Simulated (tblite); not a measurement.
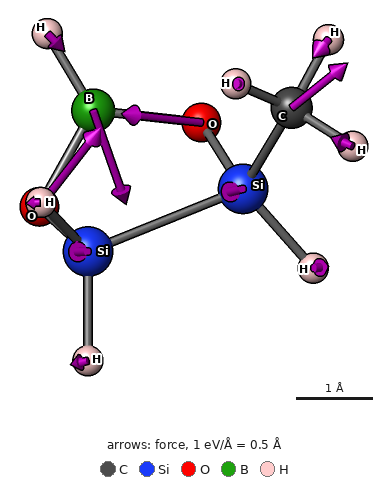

Starting geometry of CH7BO2Si2 with the computed forces as purple arrows. The picture is a ball-and-stick view, seen at a tilt.

Method: tblite 0.8.0, GFN2-xTB geometry optimisation, gas phase. 

What follows when this structure is relaxed?

Answer. It isn't relaxed: the largest force vector, on an O atom, is 3.32 eV/Å. The final displacements follow the starting forces only in part (cosine between the two patterns 0.38). The atom that moves furthest after the best rigid fit is an H atom (0.92 Å). By element the largest moves are H 0.92 Å, O 0.55 Å, C 0.21 Å, Si 0.17 Å, B 0.11 Å. Some distances before and after: B–O 1.471 → 1.348 Å, O–Si 1.726 → 1.655 Å, Si–Si 2.262 → 2.324 Å, C–Si 1.852 → 1.900 Å. Bond angles that change, for instance: B–O–Si 101.9° → 120.9°, Si–O–B 106.6° → 120.6°, O–Si–H 112.7° → 102.6°. Among other motions, torsion angles change about B–O by about 60°, B–O by about 55°, O–Si by about 35°. After 86 geometry steps the energy has fallen by 36.5 kcal/mol. The run took 0.85 s on 1 thread of Arm Neoverse N1, on a shared host.
